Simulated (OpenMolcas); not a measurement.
# C4H6 (methylenecyclopropane): a line through the functionals

C4H6: 10 atoms, total charge 0, spin state singlet. As SMILES, `C=C1CC1`. Geometry: relaxed at PBE0-D4/def2-TZVP.

The HOMO–LUMO gap y, in eV, basis def2-SVP; a is the functional's share of exact exchange. Programs: OpenMolcas 26.06.

| functional | program | a | y (eV) |
| --- | --- | --- | --- |
| r2SCAN | OpenMolcas | 0 | 5.97 |
| PBE | OpenMolcas | 0 | 5.51 |
| B3LYP | OpenMolcas | 0.2 | ? |
| PBE0 | OpenMolcas | 0.25 | 7.71 |
| BHLYP | OpenMolcas | 0.5 | 9.86 |

Task: Fit y = c + s·a to the known rows and predict B3LYP.

Result: 
1. Means of the 4 rows: a = 0.1875, y = 7.262.
2. Σ(Δa)² = 0.17188, Σ(Δa·Δy) = 1.4106, so the slope is 1.4106/0.17188 = 8.2069.
3. Intercept: 7.262 − (8.2069) × 0.1875 = 5.723. The largest residual of the fit is 0.25.
4. B3LYP: 5.723 + (8.2069) × 0.2 = 7.36 eV.

The run gave 7.24 eV, so the prediction is off by +0.12 eV, within the scatter of the fit. Exact exchange lowers occupied levels and raises empty ones. The rows mix families of semi-local functionals, which the line can't see.

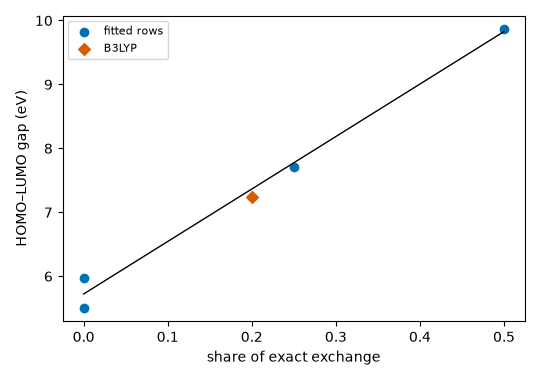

The fitted line, with the withheld row.

Cost: 5 timed runs behind this (inputs of 10 atoms) took 34 to 52 s of wall time each (median 38 s), on one thread of Arm Neoverse V2. Launch command of the longest: `pymolcas job.inp > job.log`. The hosts were shared, so the times are rough.
